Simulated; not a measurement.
# Run report: WS$_{2}$, Wannier-function calculation (part 1 of 2)

WS$_{2}$ (slab, 6 atoms in the cell), computed with maximally localised Wannier functions of PBE bands, plane waves, PAW, no spin polarisation.

The geometry comes from this level: r2scan-rvv10. It belongs to a series of runs on one base structure; here: metal d and anion p, disentangled.

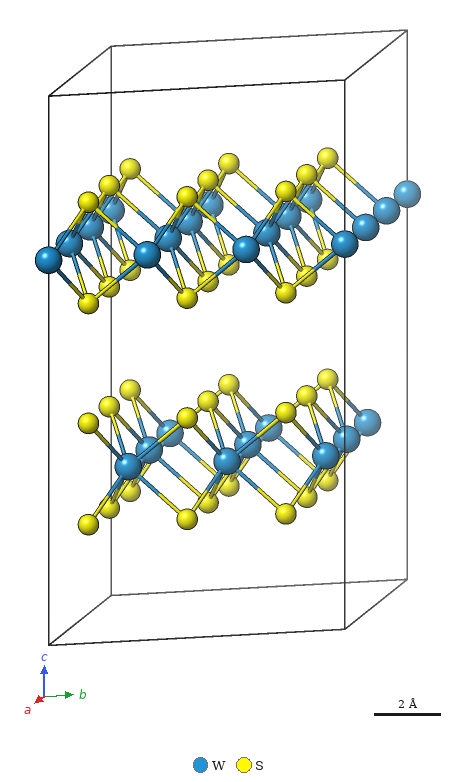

Fig. 1: The input geometry (ball-and-stick view of the 3 × 3 repeat of the cell, with the vacuum cut short, seen slightly off an axis). Near neighbours in the crystal (not all of them lie inside the picture): W has 6 S at 2.41 Å; S has 3 W at 2.41 Å.

## Results in brief

| quantity | value |
| --- | --- |
| outcome | converged |
| electrons treated | 52 |
| free energy | −24382.8389 eV |
| total spread of the Wannier functions | 38.158 Å² |
| Fermi energy | −5.509 eV |
| gap on the k-point mesh | 1.64 eV |
| hardware | 4 threads of Intel Xeon (Sapphire Rapids), 16 GiB of memory available, shared host |
| wall time | 20 s (CPU time 76 s) |
| peak memory | 0.93 GiB |

## Remarks

Warnings of the run: the exchange-correlation potential is rough where the density is thin. Spin–orbit coupling is left out, which matters for W.

## The input
```yaml
crystal:
  lattice:
    - [3.1688524248, 0.0, 0.0]
    - [-1.5844262124, 2.7443067007, 0.0]
    - [0.0, 0.0, 43.9001414432]
  atoms:
    - { symbol: W, position: [0.3333333333, 0.6666666667, 0.2411937112] }
    - { symbol: S, position: [0.6666666667, 0.3333333333, 0.2767942826] }
    - { symbol: S, position: [0.6666666667, 0.3333333333, 0.2055945526] }
    - { symbol: W, position: [0.0, 0.0, 0.3966174456] }
    - { symbol: S, position: [0.6666666667, 0.3333333333, 0.4322166042] }
    - { symbol: S, position: [0.6666666667, 0.3333333333, 0.3610168742] }
  periodic: [true, true, false]
kpoints:
  mp_grid: { grid: [9, 9, 1] }
  band_path:
    path:
      - [0, 0, 0]
      - [0.5, 0, 0]
      - [0.3333333333333, 0.3333333333333, 0]
      - [0, 0, 0]
    npoints: 10
hamiltonian:
  xc: pbe
scf:
  occupations: { method: fixed }
  n_extra_bands: 22
output:
  forces: false
  stress: false
  eigenvalues: true
  wannier:
    kmesh: [6, 6, 1]
    projections: [{ species: W, l: d, shell: 5 }, { species: S, l: p, shell: 3 }]
    minimise: true
    write_hr: true
    conv_tol: 1.0e-08
    max_iter: 3000
    disentanglement: { window: [-15.51, 5.13], frozen_window: [-11.51, -2.87] }
  write_density: true
  write_potential: true
  elf: true
  volumetric_format: npy
```

## File wannier.win
```
! dft wannier90 interface
! projections by site (counted from 0) and shell: 0 5D, 3 5D, 1 3P, 2 3P, 4 3P, 5 3P
! states of the run's bands (counted from 1): 1-52
num_bands = 52
num_wann  = 22
num_iter  = 2000
conv_tol = 1e-8
conv_window = 5
dis_win_min = -15.51
dis_win_max = 5.13
dis_froz_min = -11.51
dis_froz_max = -2.87
dis_num_iter = 10000
guiding_centres = true
write_hr = true

begin unit_cell_cart
Ang
       3.1688524247880387                      0.0                      0.0
      -1.5844262123940194       2.7443067007103585                      0.0
                      0.0                      0.0            43.9001414432
end unit_cell_cart

begin atoms_frac
W         0.3333333333333333       0.6666666666666666             0.2411937112
S         0.6666666666666666       0.3333333333333333             0.2767942826
S         0.6666666666666666       0.3333333333333333             0.2055945526
W     -4.111937129797071e-18   1.8503717076008884e-17             0.3966174456
S         0.6666666666666666       0.3333333333333333             0.4322166042
S         0.6666666666666666       0.3333333333333333             0.3610168742
end atoms_frac

mp_grid = 6 6 1
```

Run as:
```bash
dft run input.yaml --threads 4 --pin off --max-ram 5529MiB --backend cpu --events-out ev --progress --plain --runs-dir out
```

## What the program printed
```
scf.n_extra_bands = 22 over 26 filled bands (N_el = 52.0): the run solves 48 bands
Engine: dft, x86_64-unknown-linux-gnu
Pseudopotentials: kind: paw
Pseudopotential: W, paw, valence charge 14, recommended cutoff 420 eV (normal), W.paw
Pseudopotential: S, paw, valence charge 6, recommended cutoff 420 eV (normal), S.paw
Functional definition: PBE
  parameter kappa = 0.804
  parameter beta = 0.06672455060314922
  exchange = pbe_x(kappa = kappa, mu = beta*pi^2/3)
  correlation = pbe_c(beta = beta)
Crystal: 6 atoms, lattice volume = 381.769 Å³
Basis set: ecut = 420 eV, 7407 PW (Γ)
Bands: 48, of which v1, the nominal top of the filled ones, is band 26 counted from 1 (25 counted from 0)
Symmetry: 12 space group operations
Space group: P-3m1 (ITA 164), of the structure as read, at distance tolerance 7.3e-5 Å
k-points: 12 of 81
Non-local potential: W, projectors of the file, l = 0: 3, l = 1: 2, l = 2: 2, l = 3: 1
Non-local potential: S, projectors of the file, l = 0: 2, l = 1: 2, l = 2: 2
PAW form: soft (Blöchl's): semilocal exchange-correlation on the pseudo side does not see the compensation charge
PAW one-centre angular grid: W, 590 points (default); XC on 64 Gauss nodes
PAW one-centre angular grid: S, 110 points (default); XC on 64 Gauss nodes
Initial density: superposition of atomic densities (neutral atoms: chi_scale 0, normalization atom), corrected by the library's trained network
Initial wavefunctions: pseudopotential atomic-orbital guess
Functional: x = pbe(κ = 0.804, μ = 0.2195149727645171), c = pbe(β = 0.06672455060314922)
SCF iter   1: F=—  HF=-24382.830371 eV  |F-HF|=—  |Δ(HF+E_count)|=         —  Δρ=3.11e-3  dr2=5.91e-2  ethr=1.77e-3  ⟨swp⟩=7.5  Hψ=2872  notcnv=0  defer=234
preconditioner: auto → Resta (q_TF=auto, 1.957 Å⁻¹)  ε∞=1.8  [insulator: Δε(μ)=1.588 eV  Ē_g=12.470 eV  n_scr=26 (ndim 8)  ℏωp=11.4 eV  f_vac=0.689  ε∞_Penn≈1.8  vacuum switching on, ρ_ref=1.1e-2 e/Å³]
SCF iter   2: F=—  HF=-24382.843715 eV  |F-HF|=—  |Δ(HF+E_count)|=   1.33e-2  Δρ=2.49e-3  dr2=7.87e-2  ethr=1.14e-4  ⟨swp⟩=4.6  Hψ=1264  notcnv=0  defer=240
SCF iter   3: F=—  HF=-24382.836268 eV  |F-HF|=—  |Δ(HF+E_count)|=   7.45e-3  Δρ=1.14e-3  dr2=9.06e-3  ethr=1.14e-4  ⟨swp⟩=3.8  Hψ=639  notcnv=0  defer=240
SCF iter   4: F=—  HF=-24382.838841 eV  |F-HF|=—  |Δ(HF+E_count)|=   2.57e-3  Δρ=7.82e-4  dr2=7.96e-3  ethr=1.74e-5  ⟨swp⟩=4.3  Hψ=876  notcnv=0  defer=240
SCF iter   5: F=—  HF=-24382.838947 eV  |F-HF|=—  |Δ(HF+E_count)|=   1.06e-4  Δρ=3.74e-4  dr2=1.89e-3  ethr=1.53e-5  ⟨swp⟩=1.7  Hψ=415  notcnv=0  defer=240
SCF iter   6: F=—  HF=-24382.839061 eV  |F-HF|=—  |Δ(HF+E_count)|=   1.14e-4  Δρ=7.75e-5  dr2=1.45e-5  ethr=3.63e-6  ⟨swp⟩=2.9  Hψ=660  notcnv=0  defer=240
SCF iter   7: F=—  HF=-24382.838877 eV  |F-HF|=—  |Δ(HF+E_count)|=   1.85e-4  Δρ=3.00e-5  dr2=4.18e-6  ethr=2.79e-8  ⟨swp⟩=3.8  Hψ=1197  notcnv=0  defer=240
SCF iter   8: F=—  HF=-24382.838877 eV  |F-HF|=—  |Δ(HF+E_count)|=   7.26e-7  Δρ=1.07e-5  dr2=5.12e-7  ethr=8.03e-9  ⟨swp⟩=3.2  Hψ=738  notcnv=0  defer=240
SCF iter   9: F=—  HF=-24382.838877 eV  |F-HF|=—  |Δ(HF+E_count)|=   5.46e-8  Δρ=3.56e-6  dr2=2.23e-7  ethr=1.92e-10  ⟨swp⟩=32.9  Hψ=6925  notcnv=0
SCF iter  10: F=-24382.838877 eV  HF=-24382.838877 eV  |F-HF|=5.89e-9  |Δ(HF+E_count)|=   1.55e-8  Δρ=5.45e-7  dr2=6.43e-9  ethr=1.92e-10  ⟨swp⟩=2.2  Hψ=914  notcnv=0
SCF 1 converged in 10 iterations: F = -24382.838877 eV  dr2 = 6.43e-9
  greatest PAW one-centre occupation: 1.000 electrons in one spin orbital (limit 2), on the W atom at site 3 (counted from 0), in its partial waves of l = 0
```

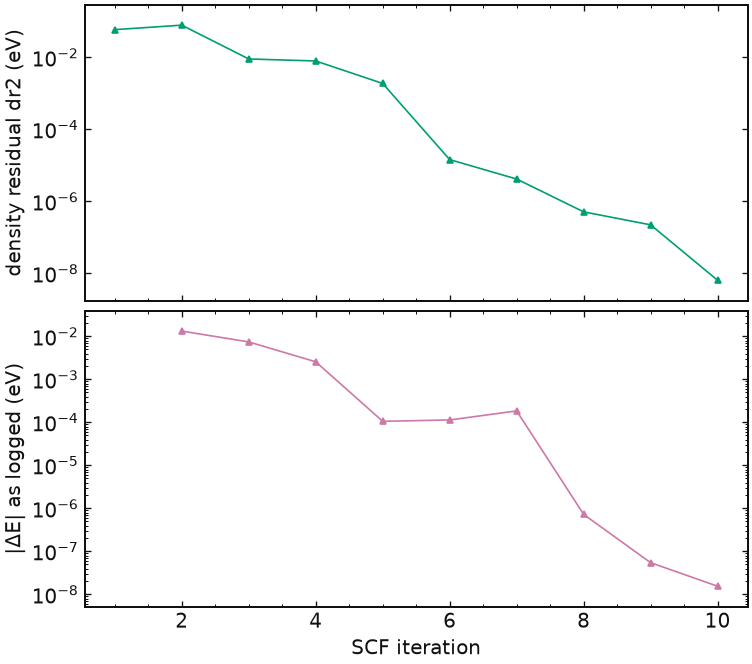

Fig. 2: Convergence of the self-consistent field: density residual dr2 and size of the energy change against the SCF iteration. The residual falls almost steadily, with no more than small rises.

```
NSCF: frozen V_eff on 31 k-points
NSCF: frozen V_eff on 10 k-points
the Wannier pass solved 10 of the 36 points of its mesh, and has the states at the others by symmetry: states obtained by the crystal's operations at points that were solved too leave a residual of 8.05e-13 eV (read by the count's bands and the next), within 6.67e-6 eV
NSCF: frozen V_eff on 10 k-points
the Wannier pass solved 10 of the 36 points of its mesh, and has the states at the others by symmetry: states obtained by the crystal's operations at points that were solved too leave a residual of 6.75e-13 eV (read by the count's bands and the next), within 6.67e-6 eV
WARN: The output density's exchange-correlation potential varies sharply where the density is thin. Do not read a vacuum level from v_tot or v_xc, or from such a field of the output density. On a cell that repeats whose density bears no net charge and no dipole along the vacuum's axis use v_es (v_loc + v_h of the components); under efield.dipole_correction with no amplitude use v_es + v_field, which holds any external_charges[].barrier, or the levels of the report's work_function block, which leave it out; under a non-zero efield.amplitude the vacuum is tilted and has no level; on a cell that repeats and bears such a dipole with no correction it is tilted too, and efield.dipole_correction with no amplitude gives each side of its ramp a level where efield: is served; in a cell that repeats whose density bears a net charge (total_charge, or a fill off its count) it is curved and has none; of a slab under crystal.periodic whose density bears no net charge use v_es, which has a level on each side, short of where the two are joined; of another it falls or rises all the way out and has none; of a slab beside external_charges read slab_vacuum_level instead, which it has where they leave it neutral. The grid or the basis barely resolves most such structure, and the values can differ between equally converged runs; as a rule a tighter scf.convergence.dr2_threshold does not remove it. Where the density itself ripples (under the LDA too) a higher basis.ecutwfc lessens it. The files hold the spikes' plane waves up to the density's cutoff. Files: v_tot_of_output_density and the like, and their columns of v_z.tsv (output.write_potential); v_xc_of_output_density and the like, and their columns of v_comp_z.tsv (output.write_potential_components). Measured: with its Gaussian average of σ = 0.25 Å subtracted twice, the exchange-correlation potential is over 0.1 eV at 1505 of the grid points where the equally averaged density (valence and model cores) is under 1e-3 e/Å³, and 0.479 eV at the most among them, at an averaged density of 1.5e-4 e/Å³. The input density's (outcome.potential() and, of a run that writes arrays, v_tot and v_xc) is over 0.1 eV, so measured, at 1505 points of its own thin density, 0.479 eV at the most. See output.write_potential in the manual, Limitations
SCF converged after 10 iterations
Free energy (F): -24382.838877 eV
Harris-Foulkes:  -24382.838877 eV  (|F-HF|=5.89e-9)
Internal energy: -24382.838877 eV  (E = F + TS)
E sigma→0 (E₀):  -24382.838877 eV
Fermi energy:    -5.508808 eV
--- Per-component energies (eV) ---
  E_band       = -1245.799070
  E_kinetic    = 1333.343978
  E_local      = -195837.773242  (includes V_loc(G=0)·N_el)
  E_nonlocal   = 114.672450
  E_hartree    = 97122.227096
  E_xc         = -924.517852
  E_vxc        = -830.286288  (∫ρ·V_xc dr)
  E_paw        = -19526.312703  (= ΣΔE_a)
  E_vpaw       = -270.235101  (= ΣTr[D̂ρ^β])
  E_aug_tail   = -0.000121  (compensation charges beyond the density's cutoff)
  E_ewald      = 93335.521517
  E_smearing   = -0.000000  (= −TS)
  E_closure    = 0.000000  (closes the sum)
  Σ components = -24382.838877   (vs F -24382.838877, Δ=0.00e0)
--- Band table (eV; the first three rows and the last of 12) ---
```
